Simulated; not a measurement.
# HgH2 (model cell, started as CdI2 type): a soft mode frozen in, part 3 of 4

Wanted: the energy along a soft mode of HgH2 (model cell, started as CdI2 type) and the structure at the end.

DFT PBE, scalar-relativistic, plane waves, PAW.

So far. Step 4 (The mode frozen in, largest atomic shift 0.6 Å): The run ends at a pressure of 6.66 GPa, with forces up to 0.99 eV/Å. Step 5 (Energy along the mode, all amplitudes (two of the runs …): The lowest of the steps tried is the last one, at 0.6 Å, 141 meV/atom below the parent; the bottom of the well need not coincide with a step.

The structure was built from a prototype and need not be the compound's stable phase.

## (7) The new phase in its own primitive cell

The relaxed structure is symmetrised, reduced to its primitive cell and relaxed tightly, as its phonons need.

File input.yaml:

```yaml
crystal:
  lattice:
    - [3.4699017516, -1.8835635393, 0.0]
    - [3.4699017516, 1.8835635393, 0.0]
    - [-0.1084149469, 0.0, 11.4350177599]
  atoms:
    - { symbol: Hg, position: [0.0, 0.0, 0.5] }
    - { symbol: Hg, position: [0.0, 0.0, 0.0] }
    - { symbol: H, position: [0.8505992903, 0.3299003381, 0.6092555056] }
    - { symbol: H, position: [0.3299003381, 0.8505992903, 0.1092555056] }
    - { symbol: H, position: [0.6700996619, 0.1494007097, 0.8907444944] }
    - { symbol: H, position: [0.1494007097, 0.6700996619, 0.3907444944] }
kpoints:
  mp_grid: { grid: [6, 6, 2] }
hamiltonian:
  xc: pbe
scf:
  occupations: { method: fixed }
output:
  forces: true
  stress: true
  eigenvalues: true
relax:
  adjacent_minimum: "off"
  f_tol: 0.001
  max_steps: 60
  cell: { stress_tol: 0.01 }
```

On the command line:

```console
$ dft run input.yaml --threads 4 --pin off --max-ram 7168MiB --backend cpu --events-out ev --progress --plain --runs-dir out
```

Numbers of over 12 decimals in the logs are rounded to 6 here.

The program printed:

```text
[...]
Crystal: 6 atoms, lattice volume = 149.474 Å³
Basis set: ecut = 420 eV, 2939 PW (Γ), exchange–correlation on 54×54×160 points (8 copies of the dense FFT grid, shifted against one another)
Bands: 28, of which v1, the nominal top of the filled ones, is band 22 counted from 1 (21 counted from 0)
Symmetry: 4 space group operations
[...]
k-points: 26 of 72
[...]
- [3.540835, -1.870442, -0.312955]
    - [3.540835, 1.870442, -0.312955]
    - [-1.141970, 0, 10.837073]
  atoms:
    - { symbol: Hg, position: [0.0, 0.0, 0.5] }
    - { symbol: Hg, position: [-3.318720491601664e-19, -3.342704333706091e-19, 0] }
    - { symbol: H, position: [0.888240, 0.363267, 0.616003] }
    - { symbol: H, position: [0.363267, 0.888240, 0.116003] }
    - { symbol: H, position: [0.636733, 0.111760, 0.883997] }
    - { symbol: H, position: [0.111760, 0.636733, 0.383997] }
[key lines of the parts left out:]
SCF converged after 7 iterations
Free energy (F): -27688.530285 eV
Fermi energy:    0.212613 eV
P = ⅓ Tr σ = 0.0021 GPa (0.021 kbar)
```

Elapsed: 25 s, on 4 threads of Intel Xeon Platinum 8488C (Sapphire Rapids), shared host; peak memory 0.55 GiB; 93 s of CPU time.

Step by step (22 of 26):

```
step  energy less that of the first step (eV)  largest force component (eV/Å)  pressure (GPa)  volume (Å³)
   1                                   0.0000                          0.0009            0.00       149.47
   2                                   0.0000                          0.0005            0.00       149.49
   3                                   0.0000                          0.0017            0.01       149.65
   5                                   0.0001                          0.0005            0.00       149.96
   6                                   0.0001                          0.0002            0.00       149.99
   7                                   0.0001                          0.0008            0.00       150.11
   8                                   0.0001                          0.0008            0.00       150.20
   9                                   0.0001                          0.0009           -0.01       150.18
  11                                  -0.0003                          0.0012           -0.01       149.38
  12                                  -0.0007                          0.0014            0.00       148.45
  13                                  -0.0010                          0.0018           -0.01       147.80
  14                                  -0.0011                          0.0006            0.00       147.55
 15*                                  -0.0008                          0.0005            0.00       147.55
  16                                  -0.0023                          0.0353            0.12       144.12
  18                                  -0.0022                          0.0009            0.00       145.07
 19*                                  -0.0015                          0.0010            0.00       145.07
  20                                  -0.0028                          0.0244            0.09       142.18
  21                                  -0.0024                          0.0005            0.00       143.55
  22                                  -0.0026                          0.0007            0.00       143.20
  24                                  -0.0026                          0.0076            0.03       141.92
  25                                  -0.0025                          0.0005            0.00       142.21
 26*                                  -0.0021                          0.0005            0.00       142.21
```

Relaxation steps marked * repeat the geometry before them on a plane-wave basis chosen anew for their cell, so energy and pressure can jump there. Other such steps can lie between the rows shown.

The run keeps the 4 symmetry operations that it works with, so distortions that break them were not tested.

```
     cell as run  before   after   change
           a (Å)   3.948   4.017   +1.7 %
           b (Å)   3.948   4.017   +1.7 %
           c (Å)  11.436  10.897   -4.7 %
           α (°)   90.48   99.78  +10.3 %
           β (°)   90.48   99.78  +10.3 %
           γ (°)   56.99   55.51   -2.6 %
volume (Å³/atom)   24.91   23.70   -4.9 %
```

The atoms that moved most (Å, as changes of fractional coordinates times the final cell):

```
atom      dx      dy      dz  length
  H3   0.244  -0.008   0.051   0.249
  H4   0.244   0.008   0.051   0.249
  H6  -0.244   0.008  -0.051   0.249
  H5  -0.244  -0.008  -0.051   0.249
```

Final coordinates:

```xyz
6
Lattice="3.5408 -1.8704 -0.3130 3.5408 1.8704 -0.3130 -1.1420 0.0000 10.8371" Properties=species:S:1:pos:R:3 pbc="T T T"
Hg   -0.5710    0.0000    5.4185
Hg    0.0000    0.0000    0.0000
H     3.7279   -0.9819    6.2840
H     4.2989    0.9819    0.8655
H     1.6408   -0.9819    9.3457
H     2.2118    0.9819    3.9272
```

Numbers from this step:

| Property | Result |
| --- | --- |
| pressure | 0.002070 GPa |
| gap on the k-mesh | 3.437 eV |
| volume per atom | 23.70 Å³ |
| direct gap on mesh | 4.009 eV |

The largest force component left is 0.49 meV/Å and the pressure is 0.002 GPa, within the tolerances set. The cell now holds 23.70 Å³/atom.

## (8) Modes of the new phase, k-mesh 6×6×2, occupations fixed

A relaxed structure may still be a saddle point, so its zone-centre modes are computed. The response to a homogeneous field gives the Born charges and the dielectric tensor, and its change with displacement the Raman tensors.

File input.yaml:

```yaml
crystal:
  lattice:
    - [3.5408352029, -1.8704418348, -0.3129549421]
    - [3.5408352029, 1.8704418348, -0.3129549421]
    - [-1.1419703106, 0.0, 10.8370733503]
  atoms:
    - { symbol: Hg, position: [0.0, 0.0, 0.5] }
    - { symbol: Hg, position: [0.0, 0.0, 0.0] }
    - { symbol: H, position: [0.8882396457, 0.3632670368, 0.6160029135] }
    - { symbol: H, position: [0.3632670368, 0.8882396457, 0.1160029135] }
    - { symbol: H, position: [0.6367329632, 0.1117603543, 0.8839970865] }
    - { symbol: H, position: [0.1117603543, 0.6367329632, 0.3839970865] }
kpoints:
  mp_grid: { grid: [6, 6, 2] }
hamiltonian:
  xc: pbe
scf:
  occupations: { method: fixed }
output:
  eigenvalues: true
phonons:
  method: dfpt
  dielectric: true
  rigid_motions: translations
  raman: true
```

The program printed:

```text
[...]
Crystal: 6 atoms, lattice volume = 142.209 Å³
Basis set: ecut = 420 eV, 2785 PW (Γ), exchange–correlation on 54×54×160 points (8 copies of the dense FFT grid, shifted against one another)
Bands: 28, of which v1, the nominal top of the filled ones, is band 22 counted from 1 (21 counted from 0)
Symmetry: 4 space group operations
k-points: 40 of 72 (irreducible under 1 space group operation, time reversal used)
[...]
SCF iter   1: F=—  HF=-27688.528501 eV  |F-HF|=—  |Δ(HF+E_count)|=         —  Δρ=2.42e-3  dr2=1.35e-2  ethr=1.77e-3  ⟨swp⟩=4.3  Hψ=3953  notcnv=0  defer=146
[...]
SCF iter   9: F=-27688.530285 eV  HF=-27688.530285 eV  |F-HF|=1.09e-11  |Δ(HF+E_count)|=  5.09e-10  Δρ=6.35e-8  dr2=6.29e-12  ethr=1.00e-12  ⟨swp⟩=12.6  Hψ=6601  notcnv=0
SCF 1 converged in 9 iterations: F = -27688.530285 eV  dr2 = 6.29e-12
[...]
NSCF: frozen V_eff on 3 k-points
DFPT response loops at Γ: preconditioner auto → none (the input reference at scf.mixing.eps_inf says where Resta's filter doesn't serve); β = 0.50; Broyden in place of MSR1
── the response to a field inside a basis, on 10×10×4 k-points: an SCF that follows is theirs, and a resumed run solves both again ──
Bands: 23, of which v1, the nominal top of the filled ones, is band 22 counted from 1 (21 counted from 0)
k-points: 110 of 400
[...]
Eigensolver: Dense (110 Hₖ)
SCF iter   1: F=—  HF=-27688.520829 eV  |F-HF|=—  |Δ(HF+E_count)|=         —  Δρ=1.36e-4  dr2=5.18e-6  ethr=1.00e-1
[...]
SCF iter   6: F=-27688.520841 eV  HF=-27688.520841 eV  |F-HF|=1.46e-11  |Δ(HF+E_count)|=  1.53e-10  Δρ=5.01e-8  dr2=9.60e-12  ethr=1.00e-12
SCF 1 converged in 6 iterations: F = -27688.520841 eV  dr2 = 9.60e-12
[...]
SCF converged after 9 iterations
Free energy (F): -27688.530285 eV
[...]
Internal energy: -27688.530285 eV  (E = F + TS)
E sigma→0 (E₀):  -27688.530285 eV
Fermi energy:    0.212613 eV
[...]
--- Band table (eV; the first three rows and the last of 40) ---
  k-point 0: bands = [... 18 lower, -3.2440, -3.0859, -0.8190, -0.1393, 6.2083, 7.1178, 8.4148, 8.6152, ... 2 higher]
  k-point 1: bands = [... 18 lower, -3.1730, -3.1730, -0.4854, -0.4854, 6.6884, 6.6884, 8.5424, 8.5424, ... 2 higher]
  k-point 2: bands = [... 18 lower, -3.0522, -2.8689, -0.5452, 0.0381, 6.0310, 6.8604, 7.5973, 7.9815, ... 2 higher]
  k-point 39: bands = [... 18 lower, -1.6704, -1.6704, -0.4654, -0.4654, 3.9104, 3.9104, 6.5914, 6.5914, ... 2 higher]
--- Phonons (Γ-DFPT): 6 representative perturbations + reference, on 40 of 72 k-points (Σ response iterations 21) ---
  k mesh reduced under 1 symmetry operation, with k and −k counted as one. Each operation leaves every solved perturbation unchanged. A smaller set is not considered because the run solves the response to a homogeneous field
  ASR residual: 3.229e-5 → 0.000e0 eV/Å²; symmetrization residual: 1.258e-6 eV/Å²
  ASR residual per site (eV/Å²): 3.23e-5 3.23e-5 1.45e-5 1.45e-5 1.45e-5 1.45e-5
  Γ frequencies (cm⁻¹): -1.24 0.00 0.00 0.00 4.09 9.35 213.67 215.31 279.39 281.98 732.81 734.03 745.00 746.06 1839.04 1860.86 1975.07 1975.20
  ε∞ (high-frequency dielectric tensor):
        2.668585    -0.000000     0.128284
       -0.000000     2.980691     0.000000
        0.128284     0.000000     2.192672
  softest optical mode at Γ: -1.24 cm⁻¹; the repairs (sum rule, projections) moved no ω² at Γ by more than (3.40 cm⁻¹)²
  that mode's ω² lies WITHIN that bound: the repairs may have decided its sign
  Born effective charges Z* (e; rows j = field, columns β = displacement):
    site 0:
         0.67168    0.29542    0.27746
         0.29435    0.89066    0.32302
         0.21886    0.27532    0.56975
    site 1:
         0.67168   -0.29542    0.27746
        -0.29435    0.89066   -0.32302
         0.21886   -0.27532    0.56975
    site 2:
        -0.33584   -0.14689   -0.13873
        -0.14647   -0.44533   -0.15926
        -0.10943   -0.13445   -0.28488
    site 3:
        -0.33584    0.14689   -0.13873
         0.14647   -0.44533    0.15926
        -0.10943    0.13445   -0.28488
    site 4:
        -0.33584    0.14689   -0.13873
         0.14647   -0.44533    0.15926
        -0.10943    0.13445   -0.28488
    site 5:
        -0.33584   -0.14689   -0.13873
        -0.14647   -0.44533   -0.15926
        -0.10943   -0.13445   -0.28488
  Z* charge neutrality: 1.093e-3 e pre-enforcement
  solved inside a basis spanned on kpoints, on 10×10×4 k-points: ε∞ is read to err by 7.0e-3, Z* by 2.1e-2 e (field_mesh: kpoints solves on kpoints); Z* is corrected for what the basis lacks
  Raman tensors (in the event stream and the table raman_tensors.tsv): an entry may err by 6.0e-3 Å², one of the second-order susceptibility by 8.3e-20 pm/V (basis, points and sum rule); their sum over the sites missed zero by 4.441e-16 Å² ahead of its enforcement
  optical modes at Γ without the LO–TO term, one row a degenerate level:
      ω (cm⁻¹)  modes    IR ((D/Å)²/amu)  static Raman (Å⁴/amu)  depolarisation
         -1.24      1             0.0000                 0.0000               —
          4.09      1             0.0000                 0.0000               —
          9.35      1             0.0000                 0.0000               —
        213.67      1             0.0000                32.0610           0.750
        215.31      1             0.0000               248.3840           0.747
        279.39      1             0.0000               105.4907           0.750
        281.98      1             0.0000               412.6428           0.598
        732.81      1             0.2154                 0.0000               —
        734.03      1             6.9018                 0.0000               —
        745.00      1             4.4754                 0.0000               —
        746.06      1             0.0740                 0.0000               —
       1839.04      1            19.7981                 0.0000               —
       1860.86      1            15.6930                 0.0000               —
       1975.07      1             0.0000               578.2532           0.750
       1975.20      1             0.0000              3192.9941           0.040
  optical modes at Γ + LO–TO along q̂ = [1.0000, 0.0000, 0.0000]:
      ω (cm⁻¹)  modes    IR ((D/Å)²/amu)  static Raman (Å⁴/amu)  depolarisation
         -1.24      1             0.0000                 0.0000               —
          4.09      1             0.0000                 0.0000               —
          9.35      1             0.0000                 0.0000               —
        213.67      1             0.0000                32.0610           0.750
        215.31      1             0.0000               248.3840           0.747
        279.39      1             0.0000               105.4907           0.750
        281.98      1             0.0000               412.6428           0.598
        732.81      1             0.2139                 0.0000               —
        734.03      1             6.9018                 0.0000               —
        746.06      1             0.0740                 0.0000               —
        760.49      1             4.3532                 0.0000               —
       1854.34      1            19.9219                 0.0000               —
       1860.86      1            15.6930                 0.0000               —
       1975.07      1             0.0000               578.2532           0.750
       1975.20      1             0.0000              3192.9941           0.040
  optical modes at Γ + LO–TO along q̂ = [0.0000, 1.0000, 0.0000]:
      ω (cm⁻¹)  modes    IR ((D/Å)²/amu)  static Raman (Å⁴/amu)  depolarisation
         -1.24      1             0.0000                 0.0000               —
          4.09      1             0.0000                 0.0000               —
          9.35      1             0.0000                 0.0000               —
        213.67      1             0.0000                32.0610           0.750
        215.31      1             0.0000               248.3840           0.747
        279.39      1             0.0000               105.4907           0.750
        281.98      1             0.0000               412.6428           0.598
        732.81      1             0.2154                 0.0000               —
        745.00      1             4.4754                 0.0000               —
        745.80      1             0.0757                 0.0000               —
        757.20      1             6.5319                 0.0000               —
       1839.04      1            19.7981                 0.0000               —
       1882.21      1            16.0612                 0.0000               —
       1975.07      1             0.0000               578.2532           0.750
       1975.20      1             0.0000              3192.9941           0.040
  optical modes at Γ + LO–TO along q̂ = [0.0000, 0.0000, 1.0000]:
      ω (cm⁻¹)  modes    IR ((D/Å)²/amu)  static Raman (Å⁴/amu)  depolarisation
         -1.21      1             0.0000                 0.0000               —
          4.09      1             0.0000                 0.0000               —
          9.35      1             0.0000                 0.0000               —
        213.67      1             0.0000                32.0610           0.750
        215.31      1             0.0000               248.3840           0.747
        279.39      1             0.0000               105.4907           0.750
        281.98      1             0.0000               412.6428           0.598
        733.70      1             0.1917                 0.0000               —
        734.03      1             6.9018                 0.0000               —
        746.06      1             0.0740                 0.0000               —
        746.17      1             4.5261                 0.0000               —
       1857.25      1            19.7712                 0.0000               —
       1860.86      1            15.6930                 0.0000               —
       1975.07      1             0.0000               578.2532           0.750
       1975.20      1             0.0000              3192.9941           0.040
```

Wall time 4.8 min (4 threads); peak memory 2.2 GiB.

This step gave:

```
sum-rule residual before enforcement                    : 3.23e-5 eV/Å²
miss of the charge sum rule                             : 0.001093 e
estimated error of the dielectric tensor                : 0.007030
estimated error of the Born charges                     : 0.02093 e
point group                                             : 2/m
highest optical mode at the zone centre (no LO-TO term) : 1975 cm⁻¹
lowest optical zone-centre mode                         : -1.24 cm⁻¹
mean high-frequency dielectric constant                 : 2.614
largest Born charge (third of the trace)                : 0.7107 e
top of the zone-centre spectrum with the field          : 1975 cm⁻¹
```

Patterns of degenerate modes are one choice out of their space. Modes at Γ, with each element's share of the kinetic energy:

```
mode  frequency (cm⁻¹)  symmetry  Hg %  H %
   1              -1.2        Bu    99    1
   2               0.0  acoustic    99    1
   3               0.0  acoustic    99    1
   4               0.0  acoustic    99    1
   5               4.1        Au    99    1
   6               9.3        Au    99    1
   7             213.7        Bg     0  100
   8             215.3        Ag     0  100
   9             279.4        Bg     0  100
  10             282.0        Ag     0  100
  11             732.8        Bu     1   99
  12             734.0        Au     1   99
  13             745.0        Bu     1   99
  14             746.1        Au     1   99
  15            1839.0        Bu     1   99
  16            1860.9        Au     1   99
  17            1975.1        Bg     0  100
  18            1975.2        Ag     0  100
```

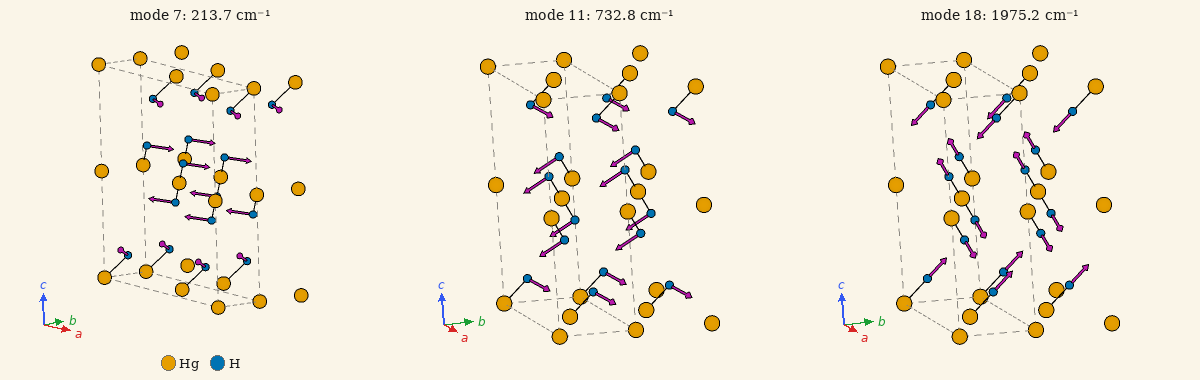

Displacement patterns of modes 7, 11 and 18 at Γ; arrows are exaggerated. Bonds to atoms that aren't drawn are left out. 1×2×1 conventional cells are drawn. Some periodic images of atoms are drawn too.

[end of part 3 of 4]

[Logs are printed without paths, hosts, clocks, repeated set-up lines and the standing remarks that a program may print on its own settings, such as how far it seeks lower states.]

[Hosts, paths, dates, database ids (printed as entryN), source tags and the programs' standing remarks are cut or masked in the printed files.]
